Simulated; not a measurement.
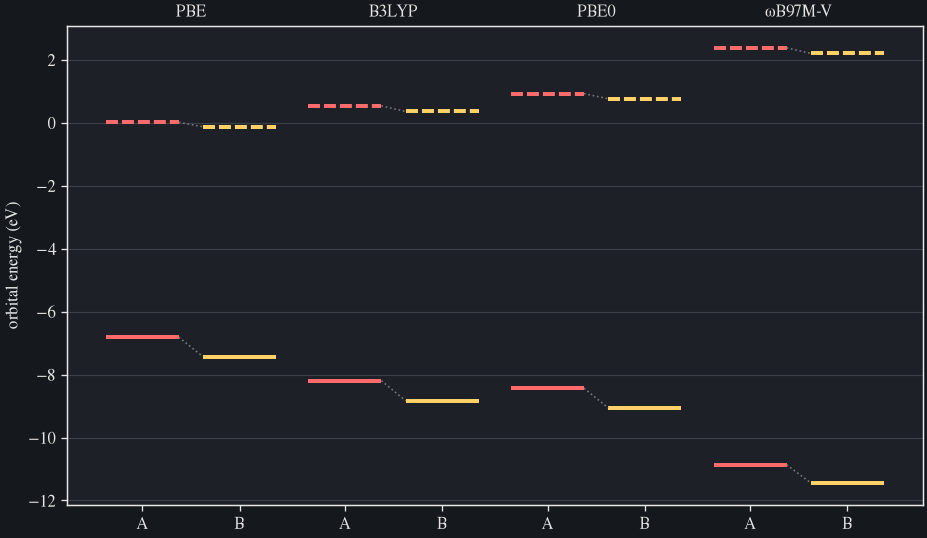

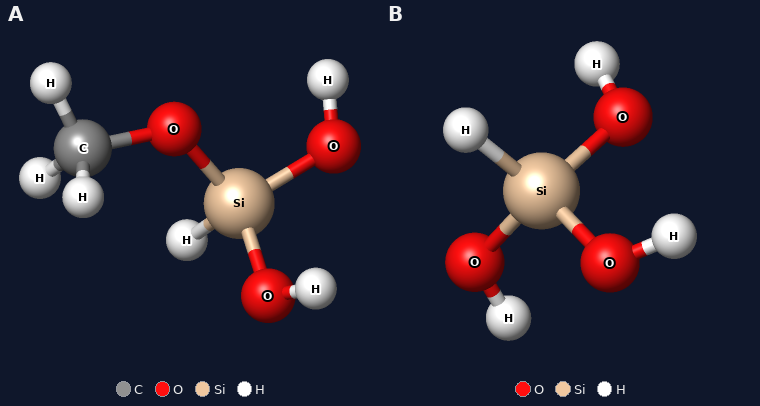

One change: A, CH₆O₃Si (SMILES CO[SiH](O)O), becomes B, SiH₄O₃ (SMILES O[SiH](O)O). CH₃ on O is replaced by H. HOMO (solid) and LUMO (dashed) computed in def2-TZVPP at PBE0-D4/def2-TZVP geometries, both minima by their frequencies, gas phase. Empty levels above zero depend strongly on the basis.

Q: What does the change do to HOMO and LUMO?

A: PBE: the HOMO falls by 0.62 eV, the LUMO falls by 0.14 eV, and the separation goes from 6.83 to 7.31 eV. B3LYP: the HOMO falls by 0.64 eV, the LUMO falls by 0.18 eV, and the separation goes from 8.73 to 9.19 eV. PBE0: the HOMO falls by 0.63 eV, the LUMO falls by 0.16 eV, and the separation goes from 9.36 to 9.82 eV. ωB97M-V: the HOMO falls by 0.58 eV, the LUMO falls by 0.18 eV, and the separation goes from 13.24 to 13.65 eV.

Q: Do the functionals agree on the effect?

A: They agree on the direction for both levels; the HOMO shift lies between −0.64 and −0.58 eV and the LUMO shift between −0.18 and −0.14 eV, while the separations themselves differ by up to 6.4 eV between functionals.

Known limits of this run: one conformer of each flexible molecule.
